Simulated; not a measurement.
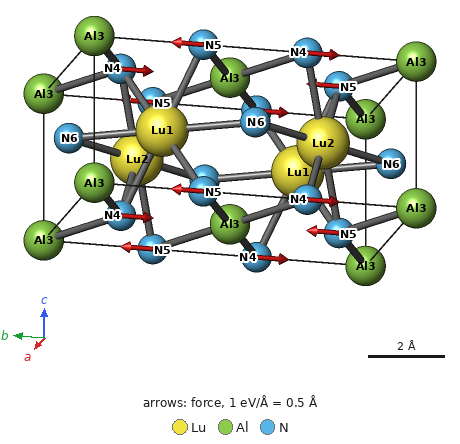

Starting geometry of a crystal of Lu2AlN3 (a generated structure, set up in Cmmm) (coarse preliminary run) with the computed forces as red arrows. Style: ball-and-stick. Shown: the conventional cell (2 times the calculation's cell), from a free direction. Lengths and directions refer to the drawn axes.

The calculation used an electronic-structure code, DFT PBE, scalar-relativistic, plane waves, PAW. Set-up: plane-wave cutoff 420 eV; k-point mesh 4 × 4 × 4; occupations gaussian; smearing width 0.1 eV; no spin polarisation; cell and atoms relaxed; force threshold 0.04 eV/Å; at most 70 steps.

### Is this structure relaxed? If not, where do the atoms go?

It isn't relaxed: the largest force vector, on N atoms, is 1.81 eV/Å. The atoms end up moving mostly along the starting forces (cosine between the two patterns 1.00). The largest moves relative to the cell, 1.20 Å, are those of N4 and N5. N5 goes along +b. Lu and Al stay in place. The volume changes by −3.2 %, with a 5.239 → 6.046 Å (+15.4 %), b 8.798 → 8.748 Å (−0.6 %), c 4.064 → 3.429 Å (−15.6 %). Some distances before and after: Al3–N4 2.982 → 1.760 Å, Al3–N4 (another image) 2.978 → 3.996 Å, Lu1–Lu1 4.064 → 3.429 Å, Lu1–Lu2 2.619 → 3.023 Å. New near contacts form: Al3–N4 (2.98 → 1.76 Å), Al3–N5 (2.98 → 1.76 Å). Bond angles that change, for instance: N4–Lu1–N6 58.1° → 77.4°, N4–Lu1–N6 121.9° → 102.6°, Lu1–N4–Lu2 62.0° → 81.1°. The space group stays Cmmm (No. 65). The energy falls by 1415 meV per atom in 11 accepted moves (13 points after the start). Largest force component: 1.8 eV/Å at the start, 0.014 eV/Å at the end. Pressure: −9.92 GPa at the start and −0.03 GPa at the end. The SCF was repeated twice at an unchanged geometry on a basis and grid sized afresh for the cell, which shifted the energy by 9.0 meV per atom at most.

Limits of the set-up: the k-point mesh may be coarse for a cell with partly filled bands.

Timing: the PBE cell relaxation behind this (6 atoms in its input) took 2.1 min of wall time on one thread of Arm Neoverse V1, with a peak memory of 0.4 GiB. Launch command: `dft run input.yaml --threads 1 --pin off --max-ram 2560MiB --backend cpu --events-out ev --progress --plain --runs-dir out`. The host was shared, so the time is rough. The program was a development build.
